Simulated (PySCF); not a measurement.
**C4H13NP2Si (SMILES CN(C1CC1)[SiH](P)P): density, localisation and related maps**

```yaml
atoms:
  - { symbol: C, position_ang: [0.3581, -2.0699, 0.2131] }
  - { symbol: N, position_ang: [0.2096, -0.6550, -0.0379] }
  - { symbol: C, position_ang: [1.4652, -0.0038, -0.2124] }
  - { symbol: C, position_ang: [1.6923, 1.4188, 0.1824] }
  - { symbol: C, position_ang: [2.3223, 0.3181, 0.9812] }
  - { symbol: Si, position_ang: [-1.2414, 0.1913, 0.3113] }
  - { symbol: P, position_ang: [-2.9103, -1.3129, 0.1188] }
  - { symbol: P, position_ang: [-1.3065, 1.9202, -1.1384] }
  - { symbol: H, position_ang: [-0.6259, -2.5306, 0.2859] }
  - { symbol: H, position_ang: [0.9042, -2.2557, 1.1433] }
  - { symbol: H, position_ang: [0.9070, -2.5378, -0.6085] }
  - { symbol: H, position_ang: [1.9879, -0.3533, -1.1002] }
  - { symbol: H, position_ang: [2.3189, 2.0234, -0.4548] }
  - { symbol: H, position_ang: [0.8850, 1.9674, 0.6417] }
  - { symbol: H, position_ang: [3.3883, 0.1655, 0.9148] }
  - { symbol: H, position_ang: [1.9056, 0.1170, 1.9563] }
  - { symbol: H, position_ang: [-1.3619, 0.6697, 1.7135] }
  - { symbol: H, position_ang: [-2.8337, -1.4062, -1.2582] }
  - { symbol: H, position_ang: [-3.9045, -0.3576, 0.0538] }
  - { symbol: H, position_ang: [-2.6640, 1.8280, -1.3901] }
  - { symbol: H, position_ang: [-1.5052, 2.8802, -0.1615] }
```

Geometry: GFN2-xTB.

These are results of PySCF, PBE0/pcSseg-1, SCF density, gas phase, non-relativistic, not measurements.

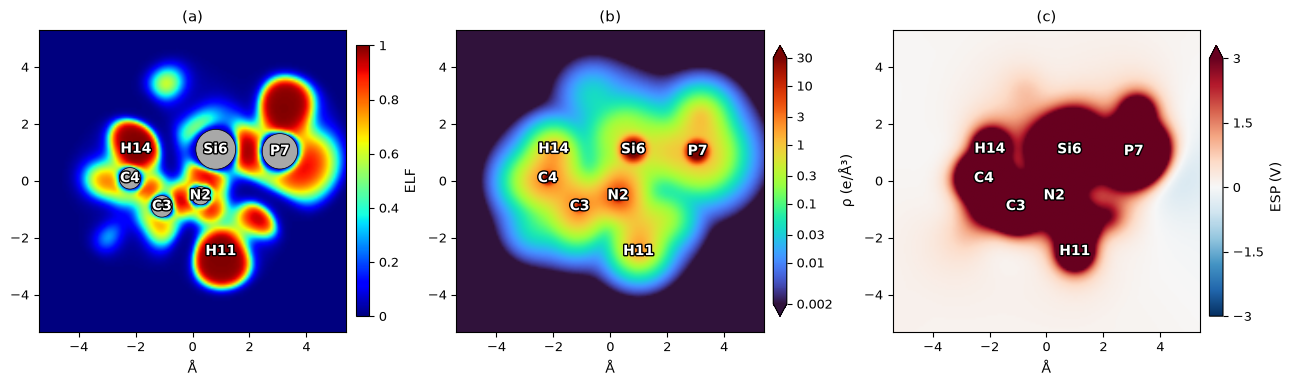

Figure 1. (a) ELF; (b) electron density; (c) electrostatic potential on the plane of atoms N2, Si6 and P7. Grey discs cover the atomic cores in the ELF map.

> Interpret the plot.

The plane passes through N, C, Si, P and H nuclei. C–N (1.43 Å): the density is about 2 e/Å³ at the midpoint; the ELF peaks at about 0.90 between the atoms: localised, covalent bonding. C–C (1.49 Å): ρ is about 1.6 e/Å³ halfway; the ELF peaks at about 0.90 between the atoms; a shared electron pair. Si–N (1.72 Å): ρ at the midpoint is about 1.1 e/Å³; the ELF peaks at about 0.90 between the atoms, as expected for a shared but strongly polarised pair. Si–P (2.25 Å): ρ at the midpoint is about 0.74 e/Å³, with its minimum of 0.64 e/Å³ about 0.8 Å from Si; the ELF peaks at about 0.95 between the atoms (a covalent bond). C–H (1.08 Å): ρ at the midpoint is about 2 e/Å³; the ELF climbs to about 1 towards the hydrogen, as it does in any bond to H (a covalent bond by its length). The ELF also peaks beside P7, away from the bonds: lone-pair regions. In this plane, outside the dense part of the molecule, the potential is most negative (−0.4 V) near P7.

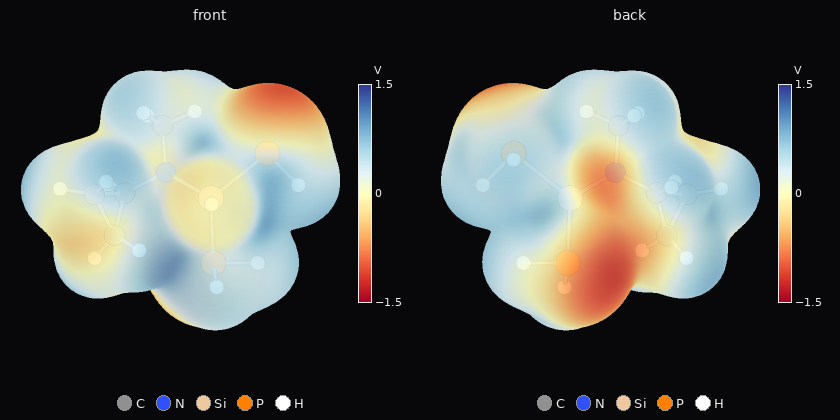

Figure 2. The electrostatic potential painted on the density surface at 0.002 e/bohr³, seen from the front and from behind; red is negative and blue positive.

> Describe the electrostatic potential map.

The most negative region (about −1.1 V) lies over P8, the most positive (about +0.9 V) over Si6, H14 and H21.

Timing: the PBE0/pcSseg-1 NMR shielding run behind this (21 atoms in its input) took 57 s on one thread of Arm Neoverse V2, with a peak memory of 1.1 GiB. The host was shared with other jobs, which can slow a run.
